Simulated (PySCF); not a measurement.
## Electronic structure of C3H9BO2Si (SMILES OB(O)[SiH2]C1CC1) in real space

```tsv
atom	x (Å)	y (Å)	z (Å)
O	2.0578	-1.4620	-0.6457
B	2.1047	-0.2338	-0.0756
O	3.2020	0.2134	0.5823
Si	0.5402	0.9579	-0.2249
C	-1.0044	0.2360	0.6046
C	-1.8351	-0.7880	-0.1171
C	-2.3772	0.5843	0.1060
H	2.8315	-2.0267	-0.5699
H	3.9634	-0.3707	0.6419
H	0.7299	2.2935	0.3748
H	0.1422	1.2294	-1.6235
H	-0.9367	0.0879	1.6775
H	-1.5452	-1.0620	-1.1200
H	-2.2552	-1.6073	0.4490
H	-2.4539	1.2449	-0.7434
H	-3.1717	0.7123	0.8269
```

Geometry: GFN2-xTB.

Theory: PBE0/def2-SVPD, SCF density, gas phase (PySCF 2.14.0).

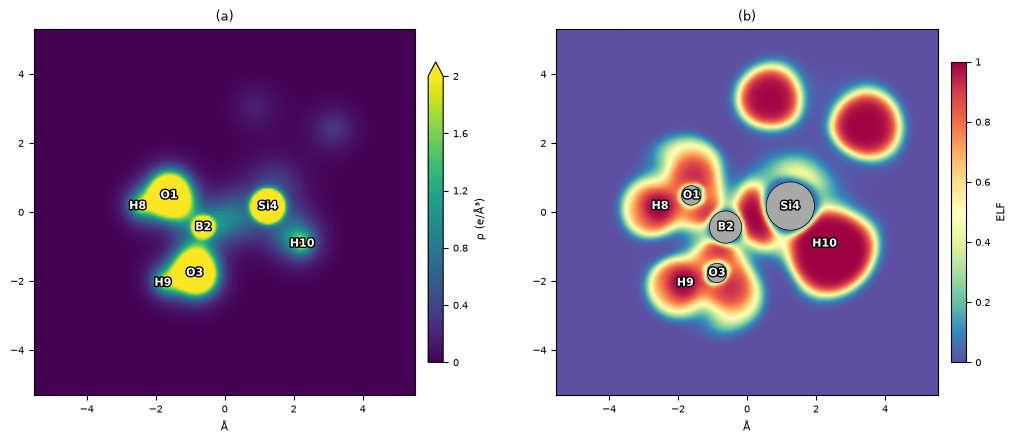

Figure 1. (a) electron density; (b) electron localisation function on the plane of atoms B2, Si4 and H10. Grey discs cover the atomic cores in the ELF map.

Q: Describe what can be read from this map.

A: The plane passes through O, B, Si and H nuclei. B–O (1.35 Å): the density is about 2.1 e/Å³ at the midpoint; the ELF peaks at about 0.90 between the atoms, as expected for a short, strongly polar bond. Si–B (1.97 Å): ρ at the midpoint is about 0.86 e/Å³; the ELF peaks at about 1 between the atoms; a shared electron pair. O–H (0.96 Å): ρ at the midpoint is about 3.7 e/Å³; the ELF climbs to about 1 towards the hydrogen, as it does in any bond to H: an ordinary covalent bond to hydrogen. Si–H (1.48 Å): ρ is about 0.77 e/Å³ halfway; the ELF climbs to about 1 towards the hydrogen. The ELF also peaks beside O3 and O1, away from the bonds: lone-pair regions.

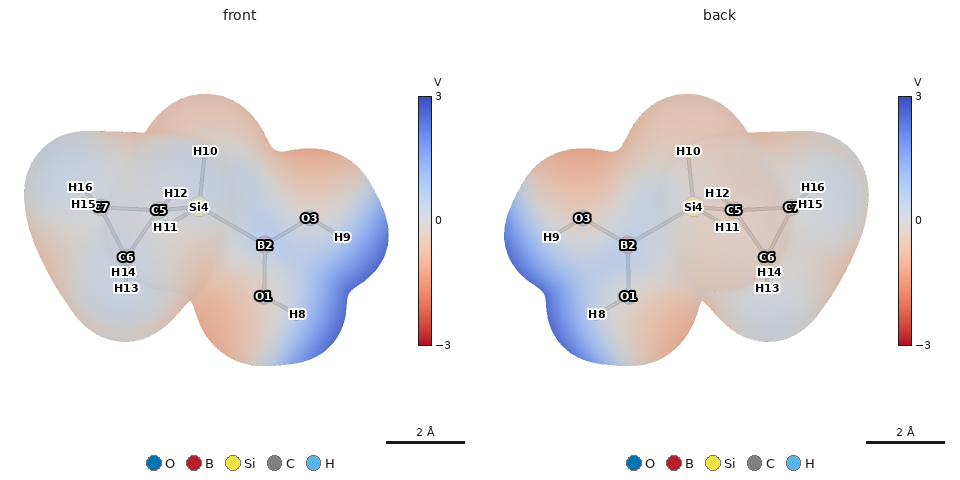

Figure 2. The electrostatic potential painted on the density surface at 0.001 e/bohr³, seen from the front and from behind; red is negative and blue positive.

Q: Which sites attract a positive test charge, and which a negative one?

A: A positive charge is drawn to the negative regions and a negative charge to the positive ones. The most negative region (about −1.1 V) lies over O3, the most positive (about +2.4 V) over H8 and H9. O3 is a likely acceptor of a hydrogen bond.

Run time: the TDDFT PBE0/def2-SVPD run behind this (16 atoms in its input) needed 89 s of wall time on one thread of Arm Neoverse N1, with a peak memory of 0.87 GiB. The host was shared, so the time is rough.
